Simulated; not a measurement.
# C2H4FSi2 (doublet): what the fields show

```xyz
9

F     0.3323    0.9406   -2.9246
Si    0.3488    1.5110   -1.4345
C     0.0505    0.1518   -0.2659
C    -0.1458   -0.7262    0.5574
Si   -0.4495   -2.1349    1.6402
H    -0.7298    2.5150   -1.3130
H     1.6812    2.0997   -1.1808
H    -1.7162   -1.9832    2.3948
H     0.7170   -2.4201    2.5092
```

Geometry: PBE0-D4/def2-TZVP.

Theory: UKS PBE0-D4/def2-TZVPP.

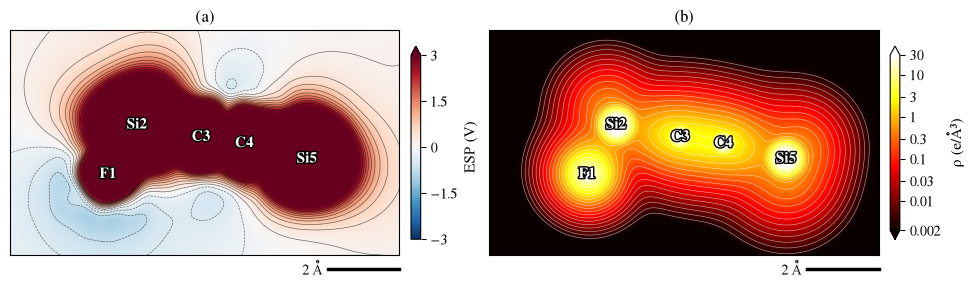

Figure 1. (a) molecular electrostatic potential; (b) electron density on the plane of atoms F1, Si2 and C3.

**Describe what can be read from this map.**

The section cuts through F, Si and C sites.
C–C (1.22 Å): ρ at the midpoint is about 2.8 e/Å³.
Si–F (1.60 Å): the density is about 1.2 e/Å³ at the midpoint.
C–Si (1.80 Å): ρ is about 1 e/Å³ halfway.
In this plane, outside the dense part of the molecule, the potential is most negative (−1.0 V) near F1.

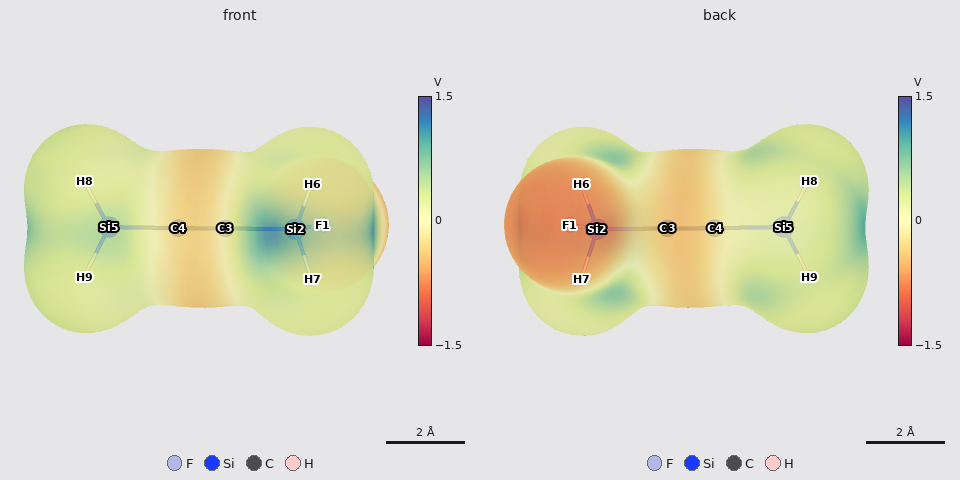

Figure 2. The electrostatic potential painted on the density surface at 0.001 e/bohr³, seen from the front and from behind; red is negative and blue positive.

**Where is the surface potential most negative and most positive?**

The most negative region (about −0.9 V, or −21 kcal/mol for a unit charge) lies over F1, the most positive (about +1.0 V, or +23 kcal/mol for a unit charge) over Si2.

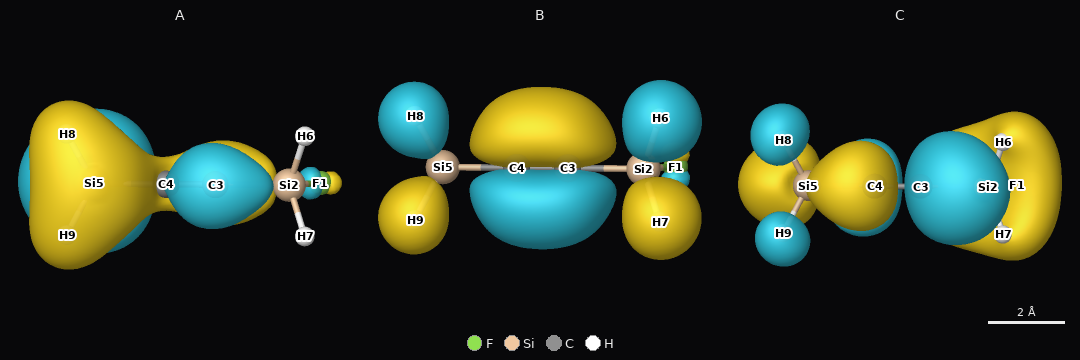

Figure 3. Three frontier orbitals at ±0.06 Å⁻³ᐟ² (yellow and cyan are the two phases), in no order.

**Which picture is the HOMO−1, the HOMO and the LUMO? All are α orbitals.**

B is the HOMO−1 (α) (−8.49 eV). It lies mainly on C4 (about 35 %), C3 (about 35 %) and Si2 (about 10 %); π-bonding across C4–C3. A is the HOMO (α) (−6.44 eV). Its weight (Hirshfeld) is mainly on Si5 (about 65 %), C3 (about 15 %) and C4 (about 5 %). C is the LUMO (α) (−1.04 eV). Its weight (Hirshfeld) is mainly on Si2 (about 30 %), C4 (about 20 %), C3 (about 15 %) and Si5 (about 15 %).

**What is the gap between the highest occupied and lowest empty α orbitals?**

5.40 eV between the orbital energies.

The PBE0-D4/def2-TZVPP single point behind this (9 atoms in its input) took 1.9 s on 4 threads of AMD EPYC 9R45. Launch command: `dft run in.yaml --threads 4 --pin off --events-out ev --progress --plain --max-ram 10444MiB`. The host was shared, so the time is rough. The program was a development build.
